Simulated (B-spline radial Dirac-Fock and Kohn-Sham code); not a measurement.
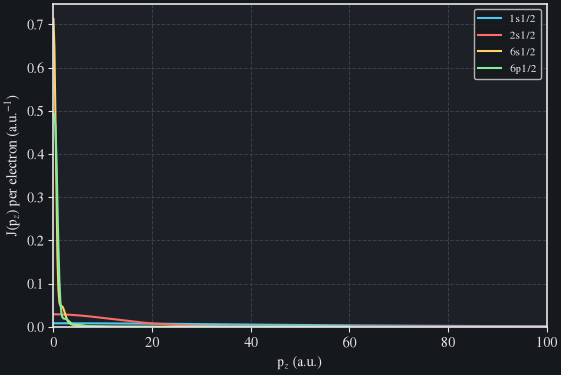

Compton profiles of the subshells 1s1/2, 2s1/2, 6s1/2 and 6p1/2, per electron. It refers to Fr⁺, configuration [Rn]. Method: the impulse approximation on Dirac–Fock orbitals (average of configuration) (computed with a B-spline radial code).

Which of them has the largest mean momentum?

Answer. 1s1/2, ⟨p⟩ = 100 a.u.

Which of the subshells shown has the highest J(0), and what does that say?

Answer. 6s1/2, J(0) = 0.712 a.u.⁻¹. J(0) is half the mean of 1/p, so of those shown it has the most weight at low momentum.
